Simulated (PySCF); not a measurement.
**C3H10Si: single-point calculation**

The run: single-point calculation of C3H10Si. Method and program: MP2/def2-TZVP, RHF (PySCF 2.14.0).

The geometry comes from this level: PBE0-D4/def2-TZVP symmetrised.

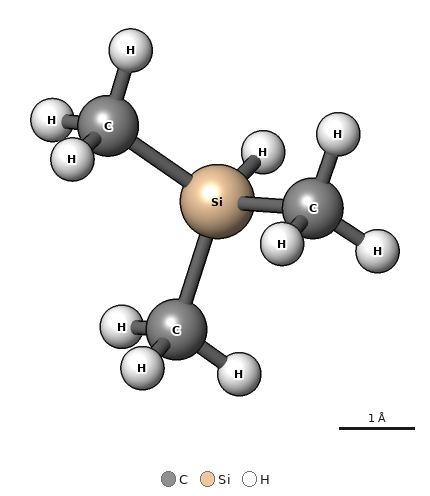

The input geometry (ball-and-stick view, seen at a tilt). Bond lengths as drawn: C–H 1.09 Å, C–Si 1.87 Å and H–Si 1.49 Å.

Input file (calc.py)
```python
from pyscf import gto, mp

mol = gto.Mole()
mol.atom = [
    ('C', (-0.868993, 1.086669, -1.128988)),
    ('Si', (-0.249508, -0.011434, 0.256816)),
    ('C', (1.327561, 0.688415, 0.987055)),
    ('C', (0.040893, -1.752279, -0.372097)),
    ('H', (-1.799245, 0.700132, -1.552574)),
    ('H', (-1.060351, 2.101826, -0.771967)),
    ('H', (-0.133513, 1.148142, -1.936021)),
    ('H', (-1.290208, -0.056134, 1.328316)),
    ('H', (2.117218, 0.740066, 0.232214)),
    ('H', (1.690820, 0.067354, 1.809570)),
    ('H', (1.168423, 1.697759, 1.374902)),
    ('H', (-0.876121, -2.180495, -0.784734)),
    ('H', (0.798925, -1.760556, -1.160341)),
    ('H', (0.385283, -2.409198, 0.430435)),
]
mol.charge = 0
mol.symmetry = True
mol.basis = 'def2-tzvp'
mol.max_memory = 39680
mol.verbose = 3
mol.build()

mf = mol.RHF()
mf.conv_tol = 1e-09
mf.kernel()

pt = mp.MP2(mf, frozen=8).run()
e_final = pt.e_tot
print('E(%s) = %.9f' % ('MP2', e_final))
```

Launched with:
```bash
OMP_NUM_THREADS=8 python calc.py
```

What the program printed
```
converged SCF energy = -408.443682993128
E(RMP2) = -409.08486006499  E_corr = -0.641177071861801
E(SCS-RMP2) = -409.096388355856  E_corr = -0.652705362728193
E(MP2) = -409.084860065
```

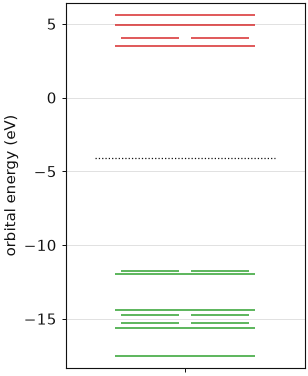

Orbital energies near the frontier (SCF reference); the dotted line parts filled from empty levels, and levels within 0.02 eV of each other stand side by side. Highest filled −11.74 eV, lowest empty 3.51 eV, 15.25 eV apart.

Results in brief

- outcome: converged
- total energy: −409.084860 hartree
- SCF energy: −408.443683 hartree
- correlation energy: −0.641177 hartree
- basis functions: 190
- HOMO of the SCF reference: −11.74 eV
- LUMO of the SCF reference: 3.51 eV
- hardware: 8 threads of Arm Neoverse N1, 90 GiB of memory available, host not shared
- wall time: 4.5 s (CPU time 40 s)
- peak memory: 1.7 GiB
